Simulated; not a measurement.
**OsC2: from a guess to a relaxed structure**

The task: take a trial cell of OsC2 to zero force and stress.

Program: an electronic-structure code. Level of theory: DFT PBE, scalar-relativistic, plane waves, PAW. These are calculated values, not measurements.

## Step 1: The structure to begin with

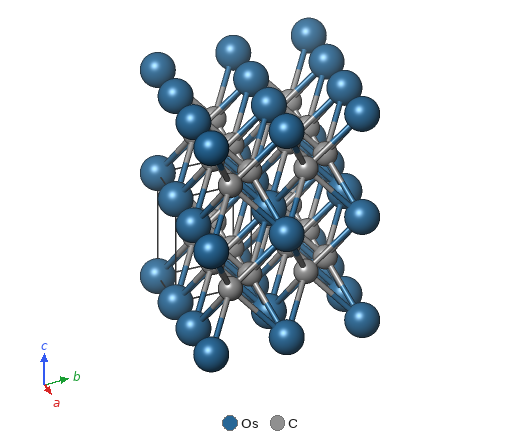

The starting structure, seen slightly off an axis (osmium blue, carbon grey). 3×2×2 cells are drawn. Atoms on the faces are drawn again on the opposite ones.

Coordinates:

```
CELL_PARAMETERS angstrom
3.27323 0.00000 0.00000
-1.63662 2.83470 0.00000
0.00000 0.00000 3.53509
ATOMIC_POSITIONS crystal
Os 0.00000 0.00000 0.00000
C 0.33333 0.66667 0.50000
C 0.66667 0.33333 0.50000
```

Recipe of the guess: species swapped into a database cell of AgB2 (P6/mmm, No. 191), with Os on the Ag sites and C on the B sites. Its size is a rough estimate.

## Step 2: A first look at the guess

Contents of input.yaml:

```yaml
crystal:
  lattice:
    - [3.27323019, 0.0, 0.0]
    - [-1.6366151, 2.8347005, 0.0]
    - [0.0, 0.0, 3.53508867]
  atoms:
    - { symbol: Os, position: [0.0, 0.0, 0.0] }
    - { symbol: C, position: [0.33333333, 0.66666667, 0.5] }
    - { symbol: C, position: [0.66666667, 0.33333333, 0.5] }
basis:
  ecutwfc: 420
kpoints:
  mp_grid: { grid: [6, 6, 6] }
hamiltonian:
  xc: pbe
scf:
  occupations: { method: gaussian, width: 0.1 }
  lower_state_search: "off"
output:
  forces: true
  stress: true
  eigenvalues: true
```

Run with:

```console
$ dft run input.yaml --threads 1 --pin off --max-ram 2048MiB --backend cpu --events-out ev --progress --plain --runs-dir out
```

The log of the run, shortened:

```text
Warning: RAYON_NUM_THREADS=1 ignored (pool sized by the plan → 1); use --threads N
[...]
Pseudopotentials: kind: paw
Pseudopotential: Os, paw, valence charge 16, recommended cutoff 420 eV (normal), Os.paw
Pseudopotential: C, paw, valence charge 4, recommended cutoff 420 eV (normal), C.paw
Functional definition: PBE
[...]
Crystal: 3 atoms, lattice volume = 32.801 Å³
Basis set: ecut = 420 eV, 647 PW (Γ), exchange–correlation on 48×48×48 points (8 copies of the dense FFT grid, shifted against one another)
Bands: 16, of which v1, the nominal top of the filled ones, is band 12 counted from 1 (11 counted from 0)
Symmetry: 24 space group operations
Space group: P6/mmm (ITA 191), of the structure as read, at distance tolerance 3.2e-5 Å
k-points: 28 of 216
[...]
SCF iter   1: F=—  HF=-11876.979914 eV  |F-HF|=—  |Δ(HF+E_count)|=         —  Δρ=1.36e-2  dr2=7.24e-2  ethr=1.77e-3  ⟨swp⟩=4.3  Hψ=1893  notcnv=0
[...]
SCF iter   7: F=-11876.973159 eV  HF=-11876.973159 eV  |F-HF|=3.29e-10  |Δ(HF+E_count)|=   3.69e-8  Δρ=2.03e-6  dr2=5.69e-10  ethr=1.77e-10  ⟨swp⟩=2.0  Hψ=1379  notcnv=0
the search or the solves at the SCF's close seem to have found levels that the self-consistency loop had missed (the run counts 1). By its estimate they hold under 1e-12 electrons; where the run keeps them, the occupations were computed again with them
[...]
SCF converged after 7 iterations
Free energy (F): -11876.973159 eV
[...]
E sigma→0 (E₀):  -11876.963336 eV
Entropy (-TS):   -0.019647 eV (-6.549 meV/atom)
Fermi energy:    15.511549 eV
[...]
--- Forces (eV/Å), atoms counted from 1 ---
  atom   1  Os    -0.00000000     0.00000000     0.00000000
  atom   2  C      0.00000000     0.00000000     0.00000000
  atom   3  C      0.00000000    -0.00000000    -0.00000000
[...]
--- Stress (GPa, compression-positive) ---
      -42.953488      -0.000000       0.000000
       -0.000000     -42.953488      -0.000000
        0.000000      -0.000000     -20.753632
  P = ⅓ Tr σ = -35.5535 GPa (-355.535 kbar)
--- Band table (eV; the first three rows and the last of 28) ---
  k-point 0: bands = ["-70.5562", "-30.0171", "-29.9506", "-29.9506", "-0.8645", "10.3597", "10.3597", "10.7720", "11.3288", "12.8052", "14.7616", "14.7616", "15.4582", "15.4582", "17.4619", "17.4619"]
[...]
```

Run time: 1.2 s. Hardware: 1 thread of Intel Xeon Platinum 8488C (Sapphire Rapids), shared host; peak memory 0.35 GiB.

The probe gives pressure -35.6 GPa, largest force 0.00 eV/Å, gap on this mesh none (metal). A cheap, loose relaxation comes first.

## Step 3: A loose first relaxation

Edit input.yaml of step 2 so:

```diff
@@ -22 +22,6 @@
   eigenvalues: true
+relax:
+  adjacent_minimum: "off"
+  f_tol: 0.04
+  max_steps: 70
+  cell: { stress_tol: 0.4 }
```

Run with:

```console
$ dft run input.yaml --threads 1 --pin off --max-ram 2048MiB --backend cpu --events-out ev --progress --plain --runs-dir out
```

The log of the run:

```text
Warning: RAYON_NUM_THREADS=1 ignored (pool sized by the plan → 1); use --threads N
Engine: dft, x86_64-unknown-linux-gnu
[... 4 set-up lines as earlier in the session ...]
  parameter kappa = 0.804
  parameter beta = 0.06672455060314922
  exchange = pbe_x(kappa = kappa, mu = beta*pi^2/3)
  correlation = pbe_c(beta = beta)
Crystal: 3 atoms, lattice volume = 32.801 Å³
Basis set: ecut = 420 eV, 647 PW (Γ), exchange–correlation on 48×48×48 points (8 copies of the dense FFT grid, shifted against one another)
Bands: 16, of which v1, the nominal top of the filled ones, is band 12 counted from 1 (11 counted from 0)
[... 2 set-up lines as earlier in the session ...]
k-points: 28 of 216
Non-local potential: Os, projectors of the file, l = 0: 3, l = 1: 2, l = 2: 2, l = 3: 1
Non-local potential: C, projectors of the file, l = 0: 2, l = 1: 2, l = 2: 1
PAW form: soft (Blöchl's): semilocal exchange-correlation on the pseudo side does not see the compensation charge
PAW one-centre angular grid: Os, 590 points (default); XC on 64 Gauss nodes
PAW one-centre angular grid: C, 110 points (default); XC on 64 Gauss nodes
Initial density: superposition of atomic densities (neutral atoms: chi_scale 0, normalization atom), corrected by the library's trained network
Initial wavefunctions: pseudopotential atomic-orbital guess
Functional: x = pbe(κ = 0.804, μ = 0.2195149727645171), c = pbe(β = 0.06672455060314922)
SCF iter   1: F=—  HF=-11876.979914 eV  |F-HF|=—  |Δ(HF+E_count)|=         —  Δρ=1.36e-2  dr2=7.24e-2  ethr=1.77e-3  ⟨swp⟩=4.3  Hψ=1893  notcnv=0
preconditioner: auto → none  [metal: Δε(μ)=0.012 eV  Ē_g=7.459 eV  σ=0.100 eV  W_gap=0.07  n_scr=8 (ndim 8)  ℏωp=25.9 eV  f_vac=0.000  D(μ)=4.38/eV (n_scr^D=70)  sad-step TF]
SCF iter   2: F=—  HF=-11876.977152 eV  |F-HF|=—  |Δ(HF+E_count)|=   2.76e-3  Δρ=8.64e-3  dr2=3.77e-2  ethr=3.02e-4  ⟨swp⟩=1.0  Hψ=672  notcnv=0
SCF iter   3: F=—  HF=-11876.973579 eV  |F-HF|=—  |Δ(HF+E_count)|=   3.57e-3  Δρ=2.32e-3  dr2=1.87e-3  ethr=1.57e-4  ⟨swp⟩=1.1  Hψ=454  notcnv=0
SCF iter   4: F=—  HF=-11876.973169 eV  |F-HF|=—  |Δ(HF+E_count)|=   4.10e-4  Δρ=7.92e-4  dr2=1.24e-4  ethr=7.81e-6  ⟨swp⟩=2.6  Hψ=765  notcnv=0
SCF iter   5: F=—  HF=-11876.973143 eV  |F-HF|=—  |Δ(HF+E_count)|=   2.59e-5  Δρ=1.48e-4  dr2=2.27e-6  ethr=5.17e-7  ⟨swp⟩=2.2  Hψ=567  notcnv=0
SCF iter   6: F=—  HF=-11876.973159 eV  |F-HF|=—  |Δ(HF+E_count)|=   1.66e-5  Δρ=1.68e-5  dr2=4.28e-8  ethr=4.17e-10  ⟨swp⟩=3.2  Hψ=1918  notcnv=0
SCF iter   7: F=-11876.973159 eV  HF=-11876.973159 eV  |F-HF|=3.31e-10  |Δ(HF+E_count)|=   3.69e-8  Δρ=2.03e-6  dr2=5.71e-10  ethr=1.78e-10  ⟨swp⟩=2.0  Hψ=1379  notcnv=0
the search or the solves at the SCF's close seem to have found levels that the self-consistency loop had missed (the run counts 1). By its estimate they hold under 1e-12 electrons; where the run keeps them, the occupations were computed again with them
SCF 1 converged in 7 iterations: F = -11876.973159 eV  dr2 = 5.71e-10
relax step   1: F+E_penalty+E_count = -11876.97315924 eV  Δ(F+E_penalty+E_count) = +0.000e0 eV  max|allowed force component| = 1.974e-16 eV/Å  Δτ_max = 0.0000 Å  P = -35.554 GPa  Ω = 32.801 Å³  (7 SCF iters, dr2 threshold 1.00e-7 eV, accepted)
[... from here on, the SCF cycles and remarks between the steps are left out, and one step in 2 is shown ...]
relax step   2: F+E_penalty+E_count = -11877.77641991 eV  Δ(F+E_penalty+E_count) = -8.033e-1 eV  max|allowed force component| = 3.947e-16 eV/Å  Δτ_max = 0.0000 Å  P = -21.246 GPa  Ω = 28.919 Å³  energy of the carried Pulay correction = +6.466e-3 eV  (6 SCF iters, dr2 threshold 3.00e-7 eV, accepted)
relax step   4: F+E_penalty+E_count = -11879.41112274 eV  Δ(F+E_penalty+E_count) = -9.997e-1 eV  max|allowed force component| = 4.626e-17 eV/Å  Δτ_max = 0.0000 Å  P = +9.607 GPa  Ω = 24.871 Å³  energy of the carried Pulay correction = +1.332e-2 eV  (6 SCF iters, dr2 threshold 3.00e-7 eV, accepted)
relax step   6: F+E_penalty+E_count = -11880.71261242 eV  Δ(F+E_penalty+E_count) = -5.227e-1 eV  max|allowed force component| = 1.974e-16 eV/Å  Δτ_max = 0.0000 Å  P = +13.765 GPa  Ω = 25.000 Å³  energy of the carried Pulay correction = +1.220e-2 eV  (6 SCF iters, dr2 threshold 3.00e-7 eV, accepted)
relax step   8: F+E_penalty+E_count = -11881.59368846 eV  Δ(F+E_penalty+E_count) = -4.111e-1 eV  max|allowed force component| = 2.591e-16 eV/Å  Δτ_max = 0.0000 Å  P = +15.961 GPa  Ω = 25.660 Å³  energy of the carried Pulay correction = +9.998e-3 eV  (6 SCF iters, dr2 threshold 3.00e-7 eV, accepted)
relax step  10: F+E_penalty+E_count = -11882.01182974 eV  Δ(F+E_penalty+E_count) = -1.587e-1 eV  max|allowed force component| = 2.961e-16 eV/Å  Δτ_max = 0.0000 Å  P = +14.312 GPa  Ω = 26.410 Å³  energy of the carried Pulay correction = +7.624e-3 eV  (6 SCF iters, dr2 threshold 3.00e-7 eV, accepted)
relax step  12: F+E_penalty+E_count = -11882.05916378 eV  Δ(F+E_penalty+E_count) = -7.191e-4 eV  max|allowed force component| = 2.220e-16 eV/Å  Δτ_max = 0.0000 Å  P = -0.094 GPa  Ω = 27.406 Å³  energy of the carried Pulay correction = +5.431e-3 eV  (6 SCF iters, dr2 threshold 3.00e-7 eV, accepted)
relax step  14: F+E_penalty+E_count = -11882.66797137 eV  Δ(F+E_penalty+E_count) = -2.072e-1 eV  max|allowed force component| = 4.071e-16 eV/Å  Δτ_max = 0.0000 Å  P = +10.709 GPa  Ω = 28.168 Å³  energy of the carried Pulay correction = -2.179e-3 eV  (6 SCF iters, dr2 threshold 3.00e-7 eV, accepted)
relax step  16: F+E_penalty+E_count = -11882.97943133 eV  Δ(F+E_penalty+E_count) = -1.368e-1 eV  max|allowed force component| = 5.181e-16 eV/Å  Δτ_max = 0.0000 Å  P = +7.171 GPa  Ω = 29.788 Å³  energy of the carried Pulay correction = -6.623e-3 eV  (6 SCF iters, dr2 threshold 3.00e-7 eV, accepted)
relax step  18: F+E_penalty+E_count = -11883.15951811 eV  Δ(F+E_penalty+E_count) = -7.811e-2 eV  max|allowed force component| = 3.150e-32 eV/Å  Δτ_max = 0.0000 Å  P = +1.951 GPa  Ω = 31.635 Å³  energy of the carried Pulay correction = -1.139e-2 eV  (6 SCF iters, dr2 threshold 3.00e-7 eV, accepted)
relax step  20: F+E_penalty+E_count = -11883.22998133 eV  Δ(F+E_penalty+E_count) = -1.668e-2 eV  max|allowed force component| = 2.591e-16 eV/Å  Δτ_max = 0.0000 Å  P = +0.419 GPa  Ω = 33.172 Å³  energy of the carried Pulay correction = -1.522e-2 eV  (6 SCF iters, dr2 threshold 3.00e-7 eV, accepted)
relax step  22: F+E_penalty+E_count = -11883.38728603 eV  Δ(F+E_penalty+E_count) = -1.574e-1 eV  max|allowed force component| = 4.441e-16 eV/Å  Δτ_max = 0.0000 Å  P = +4.914 GPa  Ω = 33.220 Å³  stress off target by 1.22e1 GPa  SCF on the basis re-selected at this cell (its energy is not comparable with the rows above)  (7 SCF iters)
relax step  24: F+E_penalty+E_count = -11883.50550649 eV  Δ(F+E_penalty+E_count) = -5.273e-2 eV  max|allowed force component| = 7.401e-17 eV/Å  Δτ_max = 0.0000 Å  P = +3.111 GPa  Ω = 35.080 Å³  energy of the carried Pulay correction = -5.143e-3 eV  (6 SCF iters, dr2 threshold 3.00e-7 eV, accepted)
relax step  26: F+E_penalty+E_count = -11883.58032685 eV  Δ(F+E_penalty+E_count) = -3.211e-2 eV  max|allowed force component| = 2.344e-16 eV/Å  Δτ_max = 0.0000 Å  P = +1.860 GPa  Ω = 36.938 Å³  energy of the carried Pulay correction = -1.220e-2 eV  (6 SCF iters, dr2 threshold 3.00e-7 eV, accepted)
relax step  28: F+E_penalty+E_count = -11883.60717096 eV  Δ(F+E_penalty+E_count) = -6.389e-3 eV  max|allowed force component| = 5.181e-16 eV/Å  Δτ_max = 0.0000 Å  P = +0.066 GPa  Ω = 38.877 Å³  energy of the carried Pulay correction = -2.139e-2 eV  (7 SCF iters, dr2 threshold 3.00e-7 eV, accepted)
relax step  30: F+E_penalty+E_count = -11883.66668500 eV  Δ(F+E_penalty+E_count) = -5.994e-2 eV  max|allowed force component| = 2.097e-16 eV/Å  Δτ_max = 0.0000 Å  P = +1.431 GPa  Ω = 39.050 Å³  stress off target by 3.70e0 GPa  SCF on the basis re-selected at this cell (its energy is not comparable with the rows above)  (8 SCF iters)
relax step  32: F+E_penalty+E_count = -11883.69590143 eV  Δ(F+E_penalty+E_count) = -1.204e-2 eV  max|allowed force component| = 5.921e-16 eV/Å  Δτ_max = 0.0000 Å  P = +0.691 GPa  Ω = 40.962 Å³  energy of the carried Pulay correction = -4.086e-3 eV  (7 SCF iters, dr2 threshold 3.00e-7 eV, accepted)
relax step  34: F+E_penalty+E_count = -11883.70629051 eV  Δ(F+E_penalty+E_count) = -2.815e-3 eV  max|allowed force component| = 2.837e-16 eV/Å  Δτ_max = 0.0000 Å  P = +0.200 GPa  Ω = 42.879 Å³  energy of the carried Pulay correction = -9.524e-3 eV  (7 SCF iters, dr2 threshold 3.00e-7 eV, accepted)
relax step  36: F+E_penalty+E_count = -11883.72794248 eV  Δ(F+E_penalty+E_count) = -2.298e-2 eV  max|allowed force component| = 1.647e-16 eV/Å  Δτ_max = 0.0000 Å  P = +0.297 GPa  Ω = 43.674 Å³  stress off target by 1.04e0 GPa  SCF on the basis re-selected at this cell (its energy is not comparable with the rows above)  (7 SCF iters)
relax step  38: F+E_penalty+E_count = -11883.73247258 eV  Δ(F+E_penalty+E_count) = -1.155e-3 eV  max|allowed force component| = 4.194e-16 eV/Å  Δτ_max = 0.0000 Å  P = +0.122 GPa  Ω = 45.561 Å³  energy of the carried Pulay correction = -3.712e-3 eV  (7 SCF iters, dr2 threshold 3.00e-7 eV, accepted)
relax step  40: F+E_penalty+E_count = -11883.73949246 eV  Δ(F+E_penalty+E_count) = -8.014e-3 eV  max|allowed force component| = 1.357e-16 eV/Å  Δτ_max = 0.0000 Å  P = +0.081 GPa  Ω = 46.508 Å³  stress off target by 3.45e-1 GPa  SCF on the basis re-selected at this cell (its energy is not comparable with the rows above)  (6 SCF iters)
[... 1 line left out ...]
SCF converged after 6 iterations
Free energy (F): -11883.739492 eV
Harris-Foulkes:  -11883.739492 eV  (|F-HF|=3.20e-10)
Internal energy: -11883.707511 eV  (E = F + TS)
E sigma→0 (E₀):  -11883.723502 eV
Entropy (-TS):   -0.031981 eV (-10.660 meV/atom)
Fermi energy:    8.594712 eV
--- Per-component energies (eV) ---
  E_band       = -326.798069
  E_kinetic    = 739.301790
  E_local      = -2974.891864  (includes V_loc(G=0)·N_el)
  E_nonlocal   = 53.049817
  E_hartree    = 1238.856482
  E_xc         = -359.811235
  E_vxc        = -398.960794  (∫ρ·V_xc dr)
  E_paw        = -9210.443569  (= ΣΔE_a)
  E_vpaw       = -223.009378  (= ΣTr[D̂ρ^β])
  E_aug_tail   = -0.000063  (compensation charges beyond the density's cutoff)
  E_ewald      = -1369.768870
  E_smearing   = -0.031981  (= −TS)
  E_closure    = -0.000000  (closes the sum)
  Σ components = -11883.739492   (vs F -11883.739492, Δ=0.00e0)
--- Forces (eV/Å), atoms counted from 1 ---
  atom   1  Os    -0.00000000     0.00000000     0.00000000
  atom   2  C      0.00000000    -0.00000000     0.00000000
  atom   3  C     -0.00000000     0.00000000    -0.00000000
  max |Σ_I F_I| component: 7.40e-17 eV/Å
--- Stress (GPa, compression-positive) ---
       -0.051509      -0.000000       0.000000
       -0.000000      -0.051509       0.000000
        0.000000       0.000000       0.344532
  P = ⅓ Tr σ = 0.0805 GPa (0.805 kbar)
--- Band table (eV; the first three rows and the last of 28) ---
  k-point 0: bands = ["-77.0640", "-36.6428", "-35.6108", "-35.6108", "-10.4702", "0.6936", "1.3967", "5.4982", "5.4982", "5.7448", "6.9607", "6.9607", "9.2735", "11.0851", "11.0851", "14.3850"]
  k-point 1: bands = ["-77.0640", "-36.6428", "-35.6108", "-35.6108", "-10.4702", "0.6852", "1.4049", "5.4977", "5.4977", "5.7753", "6.9607", "6.9607", "9.1688", "11.0851", "11.0851", "14.6583"]
  k-point 2: bands = ["-77.0640", "-36.6429", "-35.6108", "-35.6108", "-10.4701", "0.6689", "1.4208", "5.4974", "5.4974", "5.8400", "6.9607", "6.9607", "8.9681", "11.0851", "11.0851", "15.3598"]
  k-point 27: bands = ["-76.8716", "-36.7645", "-36.7645", "-36.3718", "-3.8522", "-3.8522", "-1.5688", "6.2238", "6.2238", "6.5466", "6.5466", "8.6316", "8.6316", "9.0122", "17.7619", "19.5436"]
--- Relaxed structure (35 steps of the walk, 35 accepted, 5 SCFs on fresh bases) ---
  F+E_penalty+E_count = -11883.73949246 eV   max|allowed force component| = 1.357e-16 eV/Å   (the final SCF, on the basis selected at the relaxed cell)
  cell:  # Å, volume = 46.5081 Å³
    - [2.5142157352826255, 2.21735570737583e-9, -1.3128983115817222e-34]
    - [-1.2571078695615991, 2.177374696240647, 1.587538827655484e-33]
    - [-4.1119976335953806e-33, 2.3282087052681334e-33, 8.495573985029042]
  atoms:
    - { symbol: Os, position: [-2.0889417591132716e-33, -2.9913006906789003e-33, 8.250592509900541e-34] }
    - { symbol: C, position: [0.3333333333333335, 0.6666666666666669, 0.5] }
    - { symbol: C, position: [0.6666666666666667, 0.33333333333333337, 0.5] }
```

It took 48 s on 1 thread of Intel Xeon Platinum 8488C (Sapphire Rapids), shared host; peak memory 0.38 GiB.

Step by step:

```
step  energy from step 1 (eV/cell)  largest force component (eV/Å)  pressure (GPa)  volume (Å³)
   1                        0.0000                          0.0000          -35.55        32.80
   2                       -0.8033                          0.0000          -21.25        28.92
   3                       -1.4383                          0.0000           -7.35        26.50
   4                       -2.4380                          0.0000            9.61        24.87
   5                       -3.2167                          0.0000           18.19        24.48
   6                       -3.7395                          0.0000           13.76        25.00
   7                       -4.2094                          0.0000           14.39        25.38
   8                       -4.6205                          0.0000           15.96        25.66
   9                       -4.8800                          0.0000            5.08        26.58
  10                       -5.0387                          0.0000           14.31        26.41
  11                       -5.0853                          0.0000            1.22        27.29
  12                       -5.0860                          0.0000           -0.09        27.41
  13                       -5.4876                          0.0000           12.71        27.41
  14                       -5.6948                          0.0000           10.71        28.17
  15                       -5.8694                          0.0000            9.38        28.95
  16                       -6.0063                          0.0000            7.17        29.79
  17                       -6.1083                          0.0000            3.51        30.78
  18                       -6.1864                          0.0000            1.95        31.64
  19                       -6.2401                          0.0000            1.79        32.38
  20                       -6.2568                          0.0000            0.42        33.17
  21                       -6.2568                          0.0000            0.04        33.22
  22                       -6.4141                          0.0000            4.91        33.22
  23                       -6.4796                          0.0000            3.78        34.17
  24                       -6.5323                          0.0000            3.11        35.08
  25                       -6.5751                          0.0000            2.49        36.01
  26                       -6.6072                          0.0000            1.86        36.94
  27                       -6.6276                          0.0000            1.06        37.91
  28                       -6.6340                          0.0000            0.07        38.88
  29                       -6.6336                          0.0000            0.12        39.05
  30                       -6.6935                          0.0000            1.43        39.05
  31                       -6.7107                          0.0000            0.99        40.01
  32                       -6.7227                          0.0000            0.69        40.96
  33                       -6.7303                          0.0000            0.44        41.93
  34                       -6.7331                          0.0000            0.20        42.88
  35                       -6.7318                          0.0000           -0.02        43.67
  36                       -6.7548                          0.0000            0.30        43.67
  37                       -6.7582                          0.0000            0.24        44.61
  38                       -6.7593                          0.0000            0.12        45.56
  39                       -6.7583                          0.0000            0.02        46.51
  40                       -6.7663                          0.0000            0.08        46.51
```

Step 1 is the start. Steps 13, 22, 30, 36, 40 each repeat the geometry before them on a plane-wave basis chosen anew, so the energy can jump there without any move. The walk judges its steps with a correction for the finite basis (Pulay term) that this column leaves out, so accepted steps can climb here and lower ones be refused.

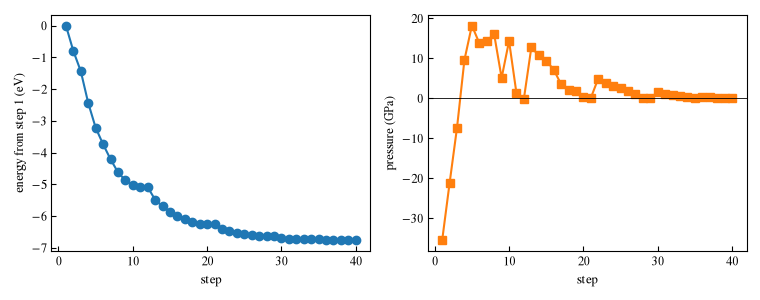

Energy and pressure along the relaxation.

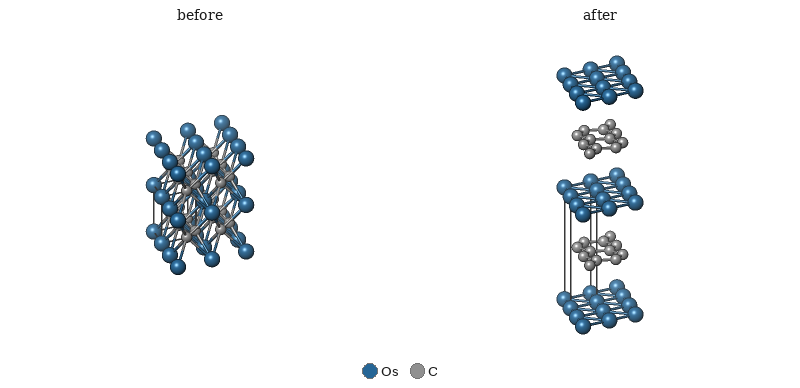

Before and after, at one scale.

|  | before | after | change |
| --- | --- | --- | --- |
| a (Å) | 3.273 | 2.514 | -23.2 % |
| b (Å) | 3.273 | 2.514 | -23.2 % |
| c (Å) | 3.535 | 8.496 | +140.3 % |
| volume (Å³/atom) | 10.93 | 15.50 | +41.8 % |
| shortest distance (Å) | 1.890 | 1.452 | -23.2 % |
| space group (0.01 Å) | P6/mmm | P6/mmm | same |

The end holds layers, chains or molecules that no bond joins, and this functional has no dispersion term, so the space between them comes out too large.

The run keeps the 24 symmetry operations of the start, so it could not have lowered the symmetry.

(Continued in part 2 of 2.)
